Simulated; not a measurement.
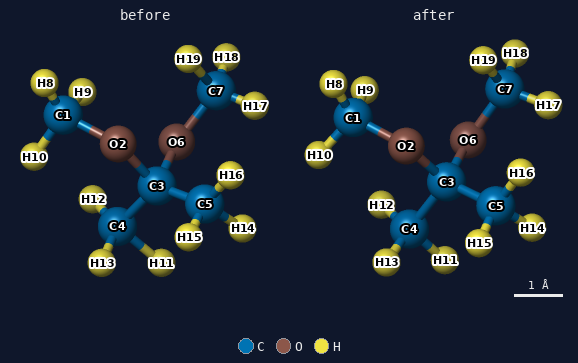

The structure of C₅H₁₂O₂ before (left) and after (right) a relaxation, at one scale.

Style: ball-and-stick. Shown face on.

The calculation used an electronic-structure code, RKS B97M-V/def2-SVP.

Input
```yaml
crystal:
  periodic: [false, false, false]
  atoms:
    - {symbol: C, position_ang: [1.290303, -1.716046, -0.346895]}
    - {symbol: O, position_ang: [0.836470, -0.691928, 0.441476]}
    - {symbol: C, position_ang: [0.197511, 0.537110, 0.025361]}
    - {symbol: C, position_ang: [0.793612, 1.016262, -1.227773]}
    - {symbol: C, position_ang: [-0.033076, 1.251923, 1.129558]}
    - {symbol: O, position_ang: [-0.969142, -0.034907, -0.448744]}
    - {symbol: C, position_ang: [-1.958846, -0.663454, 0.303642]}
    - {symbol: H, position_ang: [1.613322, -2.555532, 0.111162]}
    - {symbol: H, position_ang: [0.215403, -1.874133, -1.074469]}
    - {symbol: H, position_ang: [1.937707, -1.158428, -1.120934]}
    - {symbol: H, position_ang: [0.148361, 2.161693, -1.352966]}
    - {symbol: H, position_ang: [0.603898, 0.333085, -2.014686]}
    - {symbol: H, position_ang: [1.776444, 1.488757, -0.783403]}
    - {symbol: H, position_ang: [-0.856382, 2.145353, 0.673987]}
    - {symbol: H, position_ang: [0.882089, 1.668899, 1.501635]}
    - {symbol: H, position_ang: [-0.292411, 0.865770, 2.220126]}
    - {symbol: H, position_ang: [-2.284804, -0.051627, 0.936808]}
    - {symbol: H, position_ang: [-2.690719, -1.155965, 0.026380]}
    - {symbol: H, position_ang: [-1.279815, -1.620243, 1.022989]}
basis:
  gaussian: {orbitals: def2-SVP}
hamiltonian: {xc: {name: B97M-V}}
relax: {f_tol: 0.001, max_steps: 2}
```

Command:
```bash
dft run in.yaml --threads 2 --pin off --events-out ev --progress --plain --max-ram 32768MiB --backend cpu
```

Question: Summarise the run.

Answer: The relaxation stopped without meeting its thresholds, so the last structure isn't shown to be converged. The input was poor on purpose: steps. Over 1 geometry step the energy falls by 146.5 kcal/mol. The largest force component goes from 14 to 3.7 eV/Å. H14 moves most after the best rigid fit: 0.20 Å. Largest moves by element: H 0.20 Å, O 0.10 Å, C 0.09 Å. Among the contacts that change: C7–H19 1.376 → 1.178 Å, C4–H11 1.321 → 1.158 Å, C5–H14 1.298 → 1.148 Å, C7–H18 0.925 → 1.056 Å. Among the angles between lasting bonds that change: O2–C1–H9 97.9° → 111.9°, H15–C5–H16 89.7° → 102.9°, H12–C4–H13 133.5° → 120.6°.

Cost: the run behind this (19 atoms in its input) lasted 24 s of wall time on 2 threads of AMD EPYC 7R13. The host was shared, and the program was a development build.
